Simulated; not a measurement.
# A ladder of methods for [BPH5]− (SMILES [BH3-]P)

The species is [BPH5]− (7 atoms), meant as a singlet with charge -1. As SMILES, `[BH3-]P`. The coordinates come from a GFN2-xTB relaxation.

```tsv
atom	x (Å)	y (Å)	z (Å)
B	-0.5061	-0.5199	-0.3638
P	0.6975	0.3002	0.9953
H	-1.5844	-0.6442	0.1744
H	-0.0274	-1.6012	-0.6273
H	-0.5575	0.2056	-1.3303
H	0.2191	1.5995	0.9711
H	1.7588	0.6600	0.1807
```

Quantity: the energy change with the P2–H6 bond stretched from 1.385 to 2.077 Å, in eV. The values are calculated.

```csv
level,kind,program,value (eV),less FCI/STO-3G,CPU time (all runs)
SVWN5/STO-3G (restricted),LDA,unnamed code,2.33,+0.04,1.3 s
revPBE/STO-3G (restricted),GGA,unnamed code,2.13,-0.16,2 s
BHLYP/STO-3G (restricted),global hybrid,unnamed code,2.82,+0.53,2 s
wB97M-V/STO-3G (restricted),range-separated hybrid,unnamed code,2.65,+0.36,32 s
B2PLYP/STO-3G (restricted),double hybrid,unnamed code,2.56,+0.27,2.8 s
BCCD(T)/STO-3G (restricted),coupled cluster or CI,unnamed code,2.29,0.00,0.27 s
CCSD(T)/STO-3G (restricted),coupled cluster or CI,unnamed code,2.29,0.00,0.24 s
CCSDT(Q)/STO-3G (restricted),coupled cluster or CI,unnamed code,2.29,0.00,0.5 s
FCI/STO-3G,exact in the basis,unnamed code,2.29,0.00,20 s
```

FCI/STO-3G is exact within its basis and frozen core, so for wave-function methods in that basis the difference is their error; functionals converge differently with the basis, so for them it is only a difference. Sets without diffuse functions describe the anion poorly. The first shape isn't each level's own minimum. The values span 2.13 to 2.82 eV. All rows use very small basis sets, so none should be taken for the real molecule's value. Times are those of the runs behind each value, whatever else they computed, on shared processors: orders of magnitude only.

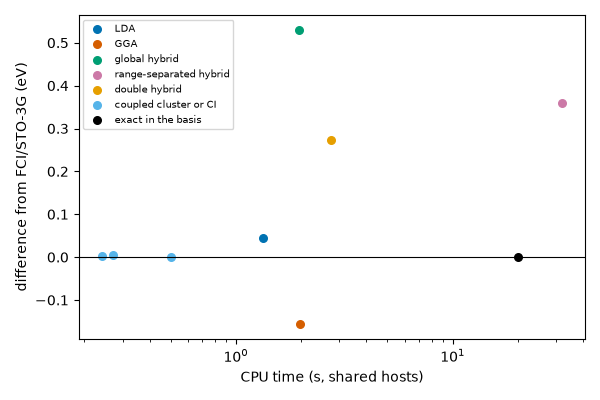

Difference from FCI/STO-3G against processor time, one point a level.

Hardware for the timed runs behind this: one thread of Arm Neoverse V2. The hosts were shared, and the program was a development build.
